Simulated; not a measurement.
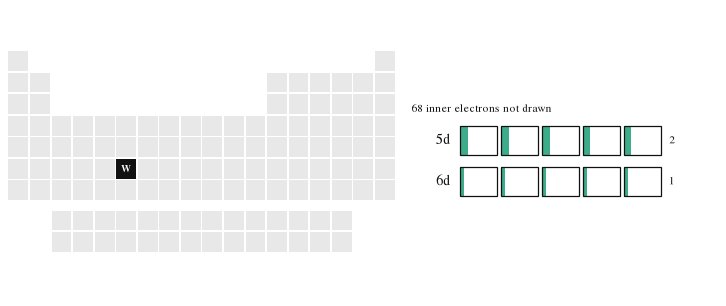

*Left, the place of tungsten in the periodic table; right, the outer shells as the input fills them: a box for each of the 2l + 1 orbitals, shaded by the share of the shell that is filled, with the electron count at the right.*

**Run report: W³⁺, atomic calculation**

- system: W³⁺ (Z = 74, 71 electrons) in the configuration [Xe] 4f14 5d2 6d1 (high spin).
- method: scalar-relativistic Kohn-Sham, MS2 meta-GGA, spin-polarised, spherical densities, finite nucleus (the in-house radial solver)

### The input
```
Z 74
configuration [Xe] 4f14 5d2 6d1
relativity scalar-relativistic
functional ms2,regtpss
spin polarised
nucleus finite rms 5.3658 fm
c 137.035999084
```

Energies in input and log are in hartree, lengths in bohr (the nuclear radius in fm).

Hardware: 1 thread of Arm Neoverse V2, 23 GiB of memory available, shared host.

Launched within a batch (the task file carries these settings):
```bash
python <driver script> task.json out
```

### Log
```
1s      1   1.0000       -2556.20427275
2s      1   1.0000        -442.65302788
2p      1   3.0000        -387.10950231
3s      1   1.0000        -103.16961793
3p      1   3.0000         -86.66232913
3d      1   5.0000         -67.71254684
4s      1   1.0000         -22.44273570
4p      1   3.0000         -17.01875868
4d      1   5.0000         -10.14232253
4f      1   7.0000          -2.55392394
5s      1   1.0000          -4.24743457
5p      1   3.0000          -2.91440921
5d      1   2.0000          -1.37253576
6d      1   1.0000          -0.55243495
1s      2   1.0000       -2556.20430351
2s      2   1.0000        -442.64974962
2p      2   3.0000        -387.10654395
3s      2   1.0000        -103.17022909
3p      2   3.0000         -86.66208959
3d      2   5.0000         -67.70983755
4s      2   1.0000         -22.43708762
4p      2   3.0000         -17.01377385
4d      2   5.0000         -10.13678554
4f      2   7.0000          -2.54309897
5s      2   1.0000          -4.20311464
5p      2   3.0000          -2.85652504
5d      2   0.0000          -1.29762785
6d      2   0.0000          -0.44349568
Etot -16136.951956222592
Ekin 17775.92081378023
Encl -39802.32963710121
Eh 6209.9989539752005
Exc -320.5420868768126
err 4.29706454723714e-06
it 13
```

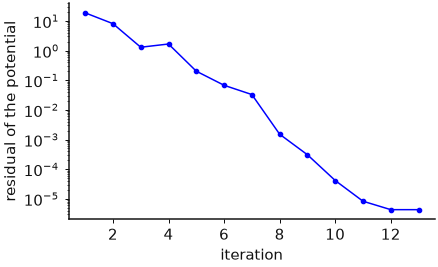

*Convergence: residual of the potential against the iteration.*

The residual falls almost steadily, with no more than small rises or pauses. It goes from 19 to 4.3×10⁻⁶ in 13 steps.

### Orbitals

| orbital | occupation | energy (eV) | ⟨r⟩ (bohr) | outer maximum (bohr) |
| --- | --- | --- | --- | --- |
| 1s down | 1 | −69557.9 | 0.01834 | 0.0115 |
| 1s up | 1 | −69557.9 | 0.01834 | 0.0115 |
| 2s up | 1 | −12045.2 | 0.07753 | 0.0656 |
| 2s down | 1 | −12045.1 | 0.07753 | 0.0656 |
| 2p up | 3 | −10533.8 | 0.06944 | 0.0539 |
| 2p down | 3 | −10533.7 | 0.06944 | 0.0539 |
| 3s down | 1 | −2807.4 | 0.2008 | 0.185 |
| 3s up | 1 | −2807.4 | 0.2008 | 0.185 |
| 3p up | 3 | −2358.2 | 0.2012 | 0.183 |
| 3p down | 3 | −2358.2 | 0.2012 | 0.183 |
| 3d up | 5 | −1842.6 | 0.1824 | 0.149 |
| 3d down | 5 | −1842.5 | 0.1824 | 0.150 |
| 4s up | 1 | −610.698 | 0.4492 | 0.421 |
| 4s down | 1 | −610.544 | 0.4493 | 0.421 |
| 4p up | 3 | −463.104 | 0.4776 | 0.441 |
| 4p down | 3 | −462.968 | 0.4776 | 0.441 |
| 4d up | 5 | −275.987 | 0.5112 | 0.452 |
| 4d down | 5 | −275.836 | 0.5110 | 0.452 |
| 5s up | 1 | −115.579 | 1.064 | 0.962 |
| 5s down | 1 | −114.373 | 1.059 | 0.960 |
| 5p up | 3 | −79.305 | 1.227 | 1.09 |
| 5p down | 3 | −77.730 | 1.220 | 1.08 |
| 4f up | 7 | −69.496 | 0.6067 | 0.429 |
| 4f down | 7 | −69.201 | 0.6035 | 0.429 |
| 5d up | 2 | −37.349 | 1.675 | 1.40 |
| 5d down | 0 | −35.310 | 1.671 | 1.39 |
| 6d up | 1 | −15.033 | 4.210 | 3.99 |

### Slater integrals of the outer shells (hartree)

```
 integral   value
F0(6d,6d)  0.2132
F2(6d,6d)  0.1169
F4(6d,6d)  0.0808
F0(6d,5d)  0.2678
F2(6d,5d)  0.0709
F4(6d,5d)  0.0335
G0(6d,5d)  0.0175
G2(6d,5d)  0.0230
G4(6d,5d)  0.0190
F0(6d,4f)  0.2904
F2(6d,4f)  0.0292
F4(6d,4f)  0.0124
G1(6d,4f)  0.0090
G3(6d,4f)  0.0086
G5(6d,4f)  0.0069
F0(6d,5p)  0.2778
F2(6d,5p)  0.0570
G1(6d,5p)  0.0346
G3(6d,5p)  0.0243
F0(5d,5d)  0.5388
```

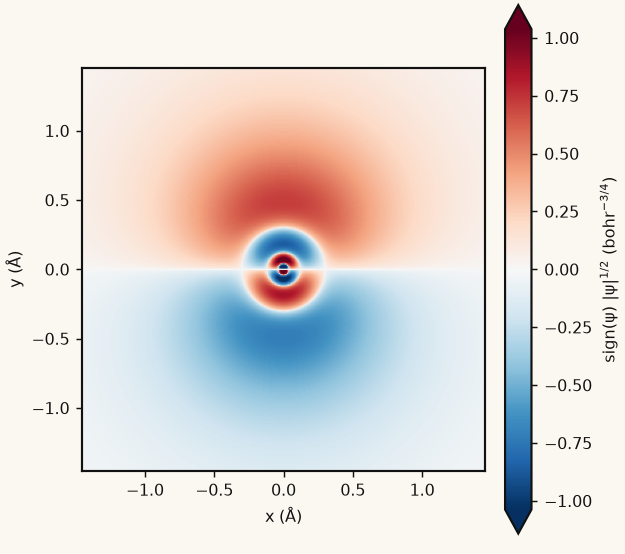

*The 5p(y) orbital of down spin. The radial function comes from the spherical calculation and is multiplied by a real spherical harmonic; the overall sign is chosen so that the largest lobe of P(r) is positive; at the scalar-relativistic level it is the large component. In the xy plane through the nucleus, the colour gives the signed square root of ψ. (1 bohr = 0.529 Å.)*

It has the nodal plane xz and 3 radial nodes, at r = 0.0790, 0.230 and 0.571 bohr. The outermost maximum of P² lies at 1.08 bohr, ⟨r⟩ = 1.22 bohr, 90 % of the charge lies within 1.77 bohr, and the eigenvalue is −77.7 eV, with 3 electrons in the shell for this spin.

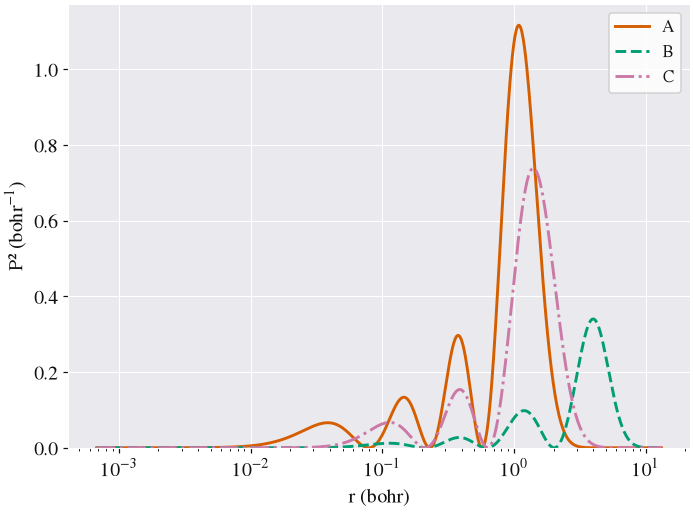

*The radial probability densities P² of 6d up, 5d up and 5p up.*

A is 5p up; B is 6d up; C is 5d up. 5p up: outer maximum at 1.09 bohr, ⟨r⟩ = 1.23 bohr, 3 nodes, eigenvalue −79.3 eV; 5d up: outer maximum at 1.40 bohr, ⟨r⟩ = 1.68 bohr, 2 nodes, eigenvalue −37.3 eV; 6d up: outer maximum at 3.99 bohr, ⟨r⟩ = 4.21 bohr, 3 nodes, eigenvalue −15.0 eV.

### Results in brief

| quantity | value |
| --- | --- |
| outcome | converged |
| total energy | −16136.9520 hartree |
| kinetic energy | 17775.9208 hartree |
| electron–nucleus energy | −39802.3296 hartree |
| Hartree energy | 6209.9990 hartree |
| exchange–correlation energy | −320.542087 hartree |
| radius at density 0.001 e/bohr³ | 4.73 bohr |
| SCF iterations | 13 |

Run time: the run behind this took 0.26 s of wall time on one thread of Arm Neoverse V2. The machine was shared, so the time is rough.
